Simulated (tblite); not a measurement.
C₃H₁₂Si₂: molecular dynamics

System: C₃H₁₂Si₂, SMILES CCC[SiH2][SiH3].
Method: GFN2-xTB Langevin dynamics, gas phase (tblite 0.8.0).

It belongs to a series of runs on one base structure; here: H on Si replaced by nPr.

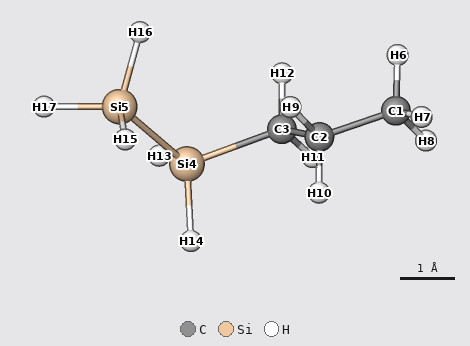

Fig. 1: The input geometry (ball-and-stick view, seen at an oblique angle; atoms are numbered from 1 in the order of the input).

### Input
```
{"job": {"kind": "md", "xc": "GFN2-xTB", "basis": "xTB", "temperature": 600, "steps": 2000, "every": 50}, "charge": 0, "multiplicity": 1}
C      2.565046     0.478536    -0.167011
C      1.126204     0.332109     0.316902
C      0.429588    -0.870984    -0.310239
Si    -1.356511    -1.104666     0.316040
Si    -2.647370     0.766751    -0.098768
H      2.592427     0.608581    -1.247318
H      3.042623     1.340199     0.295034
H      3.142868    -0.409184     0.083899
H      0.569846     1.241640     0.072797
H      1.123172     0.228054     1.404932
H      1.017007    -1.767661    -0.102553
H      0.428173    -0.751861    -1.396204
H     -1.871178    -2.322052    -0.330033
H     -1.274392    -1.423996     1.750840
H     -2.548519     1.774529     0.962594
H     -2.275704     1.453947    -1.341101
H     -4.070280     0.438087    -0.219722
```

The first line tells a small driver script what to run in tblite; the rest is the geometry in Å.

Hardware: 1 CPU thread, shared host.

Launch command:
```bash
OMP_NUM_THREADS=1 python <driver script> task.json out
```

### What the program printed
```
t/fs     T/K      E/eV
    0.0   518.0   -434.90944
   25.0   377.2   -434.09128
   50.0   483.9   -433.78185
   75.0   619.2   -433.74769
  100.0   569.6   -433.83995
  125.0   572.0   -433.66493
  150.0   637.4   -433.86774
  175.0   712.2   -433.58698
  200.0   787.5   -433.94513
  225.0   614.8   -433.85322
  250.0   754.2   -433.75669
  275.0   646.2   -433.58921
  300.0   388.7   -433.15554
  325.0   575.2   -433.38303
  350.0   664.5   -433.80765
  375.0   610.6   -433.93703
  400.0   584.0   -433.76724
  425.0   502.4   -433.43131
  450.0   601.3   -433.75028
  475.0   581.8   -433.74812
  500.0   580.6   -433.27174
  525.0   638.0   -433.25788
  550.0  1125.0   -433.95597
  575.0   815.1   -433.77149
  600.0   821.3   -433.74089
  625.0   831.2   -433.93334
  650.0   739.2   -433.75998
  675.0   628.3   -433.85805
  700.0   563.6   -434.10643
  725.0   373.9   -433.77462
  750.0   434.7   -433.98343
  775.0   475.5   -434.01807
  800.0   419.8   -433.66715
  825.0   617.2   -433.44339
  850.0   738.2   -433.65568
  875.0   899.9   -433.65384
  900.0   829.6   -433.39189
  925.0   766.0   -433.47758
  950.0   925.2   -433.67941
  975.0   755.7   -433.29867
 1000.0   760.6   -433.72383
```

### Trajectory as extended XYZ (Å, eV, eV/Å), 13 of the 41 frames kept, from step=0 to step=40
```
17
Properties=species:S:1:pos:R:3:forces:R:3 step=0 time_fs=0.0 energy=-434.90944 temperature=518.0
C     2.5650    0.4785   -0.1670   -0.0034  -0.0011  -0.0020
C     1.1262    0.3321    0.3169   -0.0022   0.0052   0.0025
C     0.4296   -0.8710   -0.3102    0.0008   0.0034   0.0028
Si   -1.3565   -1.1047    0.3160    0.0074   0.0024   0.0049
Si   -2.6474    0.7668   -0.0988    0.0053  -0.0033   0.0001
H     2.5924    0.6086   -1.2473   -0.0027   0.0005   0.0009
H     3.0426    1.3402    0.2950   -0.0050   0.0002  -0.0026
H     3.1429   -0.4092    0.0839   -0.0039   0.0022  -0.0001
H     0.5698    1.2416    0.0728    0.0001   0.0040   0.0064
H     1.1232    0.2281    1.4049    0.0017  -0.0048  -0.0035
H     1.0170   -1.7677   -0.1026    0.0010  -0.0048   0.0052
H     0.4282   -0.7519   -1.3962    0.0016  -0.0013  -0.0052
H    -1.8712   -2.3221   -0.3300   -0.0082  -0.0022  -0.0034
H    -1.2744   -1.4240    1.7508    0.0028  -0.0019   0.0006
H    -2.5485    1.7745    0.9626    0.0031  -0.0045  -0.0055
H    -2.2757    1.4539   -1.3411   -0.0014  -0.0003   0.0017
H    -4.0703    0.4381   -0.2197    0.0031   0.0063  -0.0026
17
Properties=species:S:1:pos:R:3:forces:R:3 step=3 time_fs=75.0 energy=-433.74769 temperature=619.2
C     2.4503    0.1896    0.0804   -0.6294   1.0405  -1.2361
C     0.9383    0.3419    0.3318   -0.2430   1.4079  -0.2271
C     0.0425   -0.6152   -0.4299    2.2647  -2.1994   1.5263
Si   -1.6615   -1.0039    0.1994   -1.0594  -0.3374  -0.9940
Si   -3.0559    0.7586   -0.3337   -0.9290  -1.2879   0.7921
H     2.7446   -0.0483   -0.9266   -0.4607   0.4613  -1.1722
H     3.0130    1.1153    0.3159   -0.2983  -0.9588   0.5444
H     2.7063   -0.7357    0.5061    0.8363  -0.6180   1.6384
H     0.4908    1.3388    0.1050    0.8583  -0.1682  -0.0691
H     0.8673    0.2658    1.3748   -0.4485  -0.3488   1.7065
H     0.5327   -1.6388   -0.3482   -0.1819   0.7552  -0.1772
H     0.3136   -0.2716   -1.3628   -0.6942   0.1206  -2.6654
H    -2.1018   -2.4168   -0.2550    0.2775   0.9426  -0.0066
H    -1.5402   -1.2671    1.5966    0.1143   0.0193   0.9642
H    -3.1573    1.6518    0.7991   -0.1700   0.1256   0.6204
H    -2.8334    1.7745   -1.2936    0.2237   0.4118  -1.1613
H    -4.3870    0.0454   -0.4941    0.5396   0.6337  -0.0834
17
Properties=species:S:1:pos:R:3:forces:R:3 step=7 time_fs=175.0 energy=-433.58698 temperature=712.2
C     2.2481    0.1917    0.0104    0.4866  -0.1562   0.7079
C     1.0089   -0.2063    0.7558   -2.4248   1.6166  -2.1950
C     0.0168   -0.9317   -0.2178    1.3303   2.2918  -0.7929
Si   -1.8073   -0.8243    0.0469   -1.3847  -1.3582   0.0803
Si   -3.2994    0.7704   -0.5071   -0.9453   1.7886  -0.1511
H     2.2805    0.8504   -0.8048   -0.8338   1.2931  -0.7822
H     3.0391    0.4454    0.6718    0.5610   0.8742   0.9510
H     2.6136   -0.7042   -0.3784    0.5430  -1.8881  -1.0111
H     0.3916    0.5635    1.2376    0.7049   0.4999  -0.1293
H     1.3682   -0.8127    1.4950    0.3820  -1.9016   1.9443
H     0.2110   -1.9570   -0.1429    0.6768  -1.4656  -0.5772
H     0.1650   -0.5098   -1.2906    0.2172  -0.9711   1.5392
H    -2.1236   -2.0596   -0.7711   -0.2070   0.3129   0.2911
H    -2.1361   -1.1548    1.4458    0.1430  -0.0824   0.0453
H    -3.3423    1.6413    0.7095   -0.2745  -0.2838  -0.1386
H    -2.7665    1.8829   -1.4163   -0.4567  -0.8587   0.1074
H    -4.8052    0.3972   -0.7990    1.4819   0.2884   0.1110
17
Properties=species:S:1:pos:R:3:forces:R:3 step=10 time_fs=250.0 energy=-433.75669 temperature=754.2
C     2.2405    0.4468    0.1375   -2.2667  -0.1647  -0.0394
C     0.7223   -0.0361    0.5438    2.5811  -0.0792   0.3517
C    -0.0635   -0.5599   -0.6548    0.2446  -1.9250   1.2270
Si   -1.8272   -1.0126   -0.0372    0.1379  -1.2659   0.5345
Si   -2.7538    1.0856   -0.0245   -1.4438   1.1097   0.1773
H     2.0546    1.4161   -0.3161    0.4751   0.0889  -0.1947
H     2.8535    0.5852    1.0332   -0.1738  -0.2743  -0.3890
H     2.6982   -0.2298   -0.6185   -0.3839   0.4315   0.8665
H     0.1929    0.8270    1.0550    0.6675  -1.0686  -0.5857
H     0.9363   -0.8658    1.2918   -0.7657   0.8918  -0.7455
H     0.4748   -1.4685   -1.1445   -0.7703   1.8324   0.5941
H    -0.3507    0.2190   -1.3110    0.9052   0.6408  -1.1772
H    -2.0635   -2.2654   -0.8664   -0.3402   0.6477   0.4613
H    -1.8225   -1.4196    1.4495    0.0184  -0.0037  -0.9114
H    -2.6046    1.6452    1.3821   -0.3797  -0.3453  -0.5459
H    -1.8660    2.0371   -0.7014   -0.0068   0.0065  -0.2993
H    -4.2276    1.4657   -0.6089    1.5011  -0.5228   0.6758
17
Properties=species:S:1:pos:R:3:forces:R:3 step=13 time_fs=325.0 energy=-433.38303 temperature=575.2
C     2.3423    0.6498   -0.0227    0.7877   0.4168  -0.1739
C     0.9574    0.1050    0.5044    2.7277  -0.0928  -0.5620
C     0.1095   -0.4808   -0.6348   -1.5114   3.2366  -1.1495
Si   -1.7492   -0.8652   -0.3547   -0.4112  -0.5890   1.3555
Si   -2.9289    0.9613    0.5584    0.2783  -1.6750   0.8721
H     2.1212    1.3210   -0.8703    0.5349  -0.0237   0.4212
H     3.0053    1.2241    0.8025   -1.6929  -1.3265  -1.7868
H     2.9555   -0.2232   -0.4240   -0.6588   1.1965   0.5388
H     0.5358    0.9408    1.0545   -0.5649  -0.4044   0.0129
H     1.4756   -0.6287    1.1514   -1.7825  -0.2759   0.2860
H     0.5389   -1.2056   -1.2179    1.4907  -2.4720  -0.3181
H     0.0319    0.2601   -1.6061    0.1556  -0.3347   2.2803
H    -2.5019   -1.4062   -1.4874    0.2011   0.2715  -0.5549
H    -1.9235   -2.1524    0.4513    0.3512   0.6909  -0.0405
H    -3.7326    0.7143    1.8065   -0.0557  -0.1499  -0.7937
H    -2.1083    1.9509    1.1349    1.0427   0.9993   0.3736
H    -3.5334    1.6174   -0.5345   -0.8927   0.5324  -0.7610
17
Properties=species:S:1:pos:R:3:forces:R:3 step=17 time_fs=425.0 energy=-433.43131 temperature=502.4
C     2.0422    1.0093    0.4219    1.5798   0.4104  -0.3105
C     0.5782    0.6195    0.3992   -0.0087   1.7690  -3.4752
C     0.2241   -0.6988   -0.3452   -1.1867   0.9569  -0.1335
Si   -1.7151   -0.6963   -0.4908   -0.7519   1.8112   0.6094
Si   -3.1022    0.7697    0.9161   -0.8922   0.1258  -1.2987
H     2.2505    2.0490    0.8620   -0.5481  -1.5315  -0.4375
H     2.6125    0.2565    0.9985   -0.1188   0.4825  -0.2208
H     2.4955    1.0401   -0.6206   -0.6554  -0.1384   1.1412
H     0.0766    1.5268   -0.1664    0.5170  -1.6030   0.5793
H     0.1528    0.6910    1.3350   -0.7105  -0.3591   2.1110
H     0.4311   -1.5875    0.2650    0.8406   0.3511  -0.5550
H     0.6211   -0.6590   -1.4071    0.0812  -0.4796   1.5236
H    -1.9285   -0.0369   -1.8403   -0.0724  -0.8378   0.3690
H    -2.3538   -1.7951    0.2568    0.3701  -0.7327  -0.7928
H    -3.5261   -0.0051    2.0937    0.2026   0.2973   0.0921
H    -2.4898    2.0882    1.1083   -0.0839  -0.1083   0.3275
H    -4.5653    1.1695    0.3217    1.4373  -0.4137   0.4708
17
Properties=species:S:1:pos:R:3:forces:R:3 step=20 time_fs=500.0 energy=-433.27174 temperature=580.6
C     1.9964    1.0445    0.5119   -2.6665   0.5018   1.5076
C     0.4129    1.0620    0.3833    0.9766  -0.5679   3.3859
C    -0.1078   -0.3399    0.1960   -0.1991  -1.0361  -0.0073
Si   -1.9233   -0.7265   -0.4299    1.1653   0.1523   1.6459
Si   -3.4468    0.5812    0.8882    1.4959   0.1164  -0.1480
H     2.1666    1.8522    1.2758    0.8110  -0.6585  -1.3938
H     2.2247    0.0818    0.9575    0.4692   0.1334  -0.1177
H     2.2967    1.1447   -0.4879    1.3547   0.3618  -0.6714
H     0.0749    1.6959   -0.4074   -0.2096   0.6388   0.0721
H     0.1624    1.3770    1.4990   -0.5830  -0.0237  -2.4239
H    -0.0893   -0.9328    1.1316    0.0813   0.7108   0.1522
H     0.6393   -0.9221   -0.3694   -0.3677   0.3000  -0.5225
H    -2.0229   -0.2638   -1.8067   -0.0767  -0.3106  -0.2700
H    -1.5298   -2.1341   -0.0158   -1.1359   0.0943  -0.7331
H    -4.5954    0.0976    1.6651    0.4300  -0.0941   0.3708
H    -2.4846    1.6833    1.4830   -1.1193  -0.9850  -0.2102
H    -4.1866    1.1960   -0.1689   -0.4263   0.6665  -0.6367
17
Properties=species:S:1:pos:R:3:forces:R:3 step=23 time_fs=575.0 energy=-433.77149 temperature=815.1
C     1.7866    1.0377    0.2272   -0.7271  -0.1158  -0.4682
C     0.3849    0.8976    0.8927   -0.6234  -0.9301  -0.5597
C    -0.1637   -0.6145    0.6583   -1.7654   2.5035   1.6124
Si   -1.7767   -0.3334   -0.3842    0.2429  -0.4328  -0.0141
Si   -3.5592    1.0164    0.5500    3.1489   1.0299   0.3847
H     2.1163    2.0569    0.0218   -0.4400   0.1818   0.2633
H     2.5516    0.6261    0.8968   -0.2721  -0.3335  -0.5177
H     1.7466    0.5575   -0.7984    0.2426   0.1901   1.3439
H    -0.3732    1.6666    0.5167    1.1545  -0.9626   0.2141
H     0.3883    1.0013    1.9697    0.4734   0.4194   0.1823
H    -0.4236   -1.1243    1.6439    0.3197   0.8293  -0.9951
H     0.6339   -1.1490    0.2675    1.0010  -1.0763  -1.0083
H    -1.1937    0.2302   -1.6670   -0.4588  -0.1584   0.5151
H    -2.2610   -1.7034   -0.6975   -0.0466   0.1716  -0.0459
H    -4.3357    0.9579    1.7465   -0.3739  -0.4371   0.5286
H    -2.7782    2.4093    0.8080   -0.6426  -1.1485  -0.1268
H    -4.3387    1.3825   -0.5425   -1.2332   0.2693  -1.3087
17
Properties=species:S:1:pos:R:3:forces:R:3 step=27 time_fs=675.0 energy=-433.85805 temperature=628.3
C     0.9725    0.5176    0.6413   -0.1519   1.9593   1.0559
C    -0.0426    0.2288    1.8061    0.1394  -1.2663  -1.0739
C    -1.1042   -0.7247    1.2427   -0.2137   2.2149  -1.7813
Si   -1.7640   -0.0665   -0.4726   -0.0402  -0.9978   0.3400
Si   -3.0146    1.7131    0.0975   -1.4324   0.0077   1.5675
H     1.9954    0.7550    0.9381   -0.0881  -0.2058   0.5379
H     1.0372   -0.2592   -0.0641   -0.0951  -1.0794  -0.5567
H     0.6734    1.4469    0.0750   -0.0707  -0.9269   0.6180
H    -0.5467    1.1327    2.0678   -0.1284   0.7035   0.3207
H     0.3218   -0.2561    2.7248    0.6382   0.4310  -0.4318
H    -2.0108   -0.7864    1.7898   -0.6037   0.0892   1.1313
H    -0.8016   -1.7004    1.0681    1.1506  -1.7405   0.0555
H    -1.0259    0.4855   -1.5928    0.6386  -0.2200  -0.3409
H    -2.2364   -1.3845   -0.9686   -0.2060   0.3206  -0.2022
H    -3.4572    1.5493    1.5934    0.6828   0.4389  -0.8689
H    -2.3770    3.0177   -0.1668   -0.3328  -0.1628   0.0815
H    -4.3895    1.4716   -0.3692    0.1135   0.4344  -0.4528
17
Properties=species:S:1:pos:R:3:forces:R:3 step=30 time_fs=750.0 energy=-433.98343 temperature=434.7
C     1.0395    0.2223    1.2166    0.8263   0.7000   0.9661
C    -0.2749    0.0315    1.9097   -0.8191  -2.6002  -0.2355
C    -1.2442   -0.7840    1.0056   -0.0289  -1.6872  -0.0125
Si   -1.9409    0.0127   -0.4895   -1.1686   1.0088  -1.3864
Si   -3.1052    1.8752    0.1625   -0.3654   0.6949   0.1997
H     1.8271    0.6120    1.9006   -0.6015  -0.0114  -0.3975
H     1.4650   -0.6467    0.7590   -0.1430  -0.7712  -0.0325
H     0.8469    0.9154    0.4348    0.2222   0.7956  -0.6735
H    -0.7240    0.9206    2.2890   -0.3581   1.0474  -0.5295
H    -0.2515   -0.5656    2.8087    0.8799  -0.5195   0.5412
H    -2.1422   -1.1193    1.6112    1.1000   0.0968  -0.4412
H    -0.8590   -1.7546    0.4060    0.1389   1.5153   2.3401
H    -1.0139    0.6246   -1.4572    0.2103  -0.4327  -0.0798
H    -2.6329   -1.1802   -1.0911    0.1031   0.5955  -0.0917
H    -3.0486    2.1795    1.6224    0.0768  -0.0808  -0.3713
H    -2.5711    3.0744   -0.5402   -0.0727  -0.2367   0.2411
H    -4.5421    1.9401   -0.1212   -0.0003  -0.1146  -0.0369
17
Properties=species:S:1:pos:R:3:forces:R:3 step=33 time_fs=825.0 energy=-433.44339 temperature=617.2
C     0.9329    0.6466    1.5067   -0.8285  -1.7725   2.4301
C    -0.3101   -0.0108    2.3428    0.0055   1.3113  -0.1580
C    -1.1329   -0.8461    1.3388   -1.6558   1.8842  -1.1555
Si   -1.9670    0.0542   -0.3315    2.6444  -1.9266   0.9568
Si   -3.2077    1.8413    0.0901   -0.0711   2.6176   0.3349
H     1.7467    1.1267    2.1689   -1.4469  -0.8090  -1.1342
H     1.2926   -0.2384    0.9584    0.4458   0.8565   0.0624
H     0.4189    1.3366    0.8548    0.4628   0.2251  -0.0374
H    -0.8374    0.8788    2.8455    0.1816  -1.1304  -1.0312
H    -0.2199   -0.7328    3.1924    1.2503   0.6903  -0.5915
H    -2.0565   -1.2003    1.8488    1.0380  -0.5784  -0.2171
H    -0.4718   -1.5685    0.8558   -0.5252  -0.3888   0.7333
H    -0.6070    0.1325   -1.0479   -0.9644   0.2654  -0.0157
H    -2.7142   -0.9495   -1.1305    0.0964   0.0546   0.1966
H    -2.7393    3.0547    0.9296   -0.1894  -1.0765  -0.1156
H    -3.0341    2.5863   -1.1748   -0.4191  -0.1038  -0.1865
H    -4.6129    1.7023    0.4667   -0.0244  -0.1190  -0.0713
17
Properties=species:S:1:pos:R:3:forces:R:3 step=37 time_fs=925.0 energy=-433.47758 temperature=766.0
C     0.7659    0.9492    2.0974   -1.5169  -0.0530   2.3315
C    -0.6652    0.5527    2.4522   -2.0186  -2.0034  -0.6335
C    -1.4289   -0.2467    1.3170    0.1995   1.8947  -0.1502
Si   -1.9290    0.6624   -0.3232   -0.4106  -0.2185  -0.3127
Si   -3.6741    2.2128   -0.1723    0.0564  -0.7931   0.6504
H     0.8734    1.4382    3.0969    1.5779   0.3457  -1.3047
H     1.2674    0.0241    2.0782    1.2297  -0.8150  -0.0968
H     0.9657    1.4862    1.1966   -0.2581   0.6251  -0.0622
H    -1.2538    1.4553    2.6886    0.1225  -0.5719   0.3522
H    -0.5665   -0.2257    3.3370   -0.4711   1.8260  -1.2459
H    -2.3132   -0.8315    1.5554   -0.0314   0.3886   0.8194
H    -0.7370   -0.9520    0.9906    1.3027  -1.4949  -0.5486
H    -0.8225    0.7893   -1.4257   -0.7837  -0.0124   1.0433
H    -2.9097   -0.3425   -0.8405    0.5647  -0.2708  -0.2481
H    -3.2727    3.3776   -0.8678    0.0703   0.9649  -0.5124
H    -4.9185    1.6498   -0.6960    0.0508  -0.0476  -0.4672
H    -4.2482    2.5565    1.1220    0.3158   0.2358   0.3856
17
Properties=species:S:1:pos:R:3:forces:R:3 step=40 time_fs=1000.0 energy=-433.72383 temperature=760.6
C     0.5497    0.9331    2.3569   -2.6601  -2.7749  -0.3821
C    -0.9793    1.1014    2.0858    1.8420   2.1035   0.1354
C    -1.6028   -0.0416    1.3491   -0.4277  -0.8950  -1.7783
Si   -2.0060    0.6936   -0.5605    0.5626  -0.9015   1.4792
Si   -3.6781    2.1691   -0.0945   -0.7173  -0.0743  -0.1887
H     0.9891    1.6875    2.9176    0.5093   1.2252   0.9126
H     0.3797   -0.0096    2.9694    1.8132   0.7563  -0.7708
H     1.0266    0.8219    1.3998    0.5042  -0.4629   0.0159
H    -1.1048    2.1299    1.6378   -0.3372  -0.9932   0.0319
H    -1.3568    1.1495    3.0799   -0.8604   0.2781   0.7713
H    -2.5018   -0.2878    1.9464    0.1387  -0.1949  -0.8705
H    -0.9729   -1.0043    1.3033   -0.6697   1.5492   0.1493
H    -0.6597    1.3211   -0.8514   -0.6416  -0.4315  -0.1621
H    -2.5371   -0.2382   -1.6301    0.6071   0.2142   0.5206
H    -3.3967    3.4324   -0.7423   -0.0539   0.4019  -0.1727
H    -4.9981    1.6943   -0.6571    0.5345   0.2686   0.3658
H    -3.8240    2.4903    1.3281   -0.1436  -0.0687  -0.0569
```

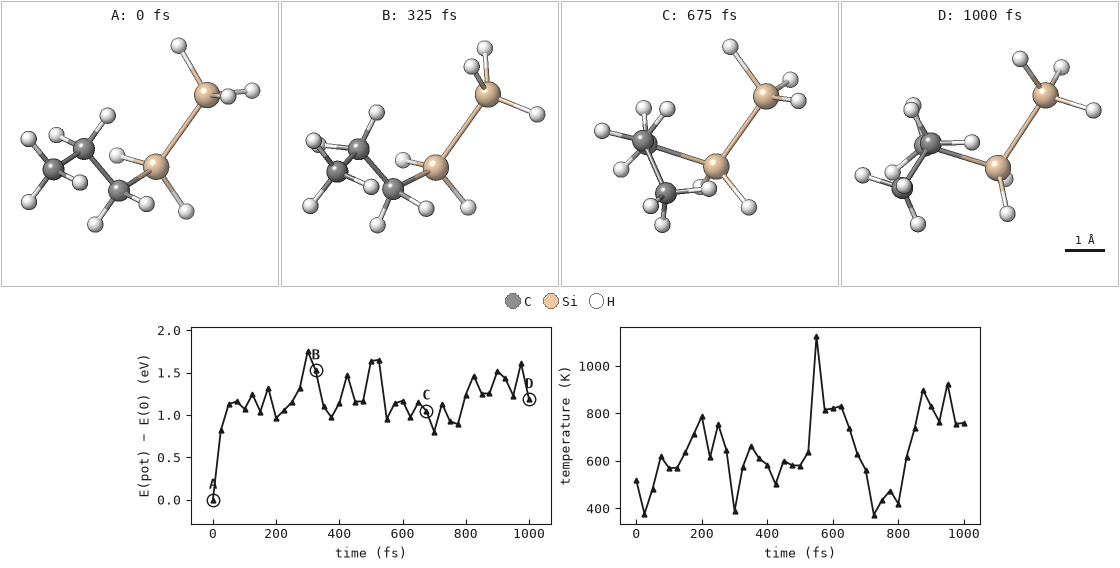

Fig. 2: Frames of the molecular dynamics (ball-and-stick, seen at a tilt) above the curves, on which the letters mark them. The trajectory kept here has 41 frames over 1000 fs. The temperature starts at 518 K, ranges from 374 to 1125 K and averages 702 K over the second half. The potential energy ends 1.186 eV above its first value. After an unweighted best fit of the last frame on the first, the root-mean-square displacement is 1.78 Å, and H16 has moved furthest (3.01 Å).

### Results in brief

| quantity | value |
| --- | --- |
| outcome | finished |
| mean temperature over the second half | 702 K |
| trajectory | 41 frames kept, 1000 fs |
| wall time | 41 s |
| peak memory | 0.18 GiB |

Hardware used: one thread of Intel Xeon at 2.5 GHz. The machine was shared with other jobs.
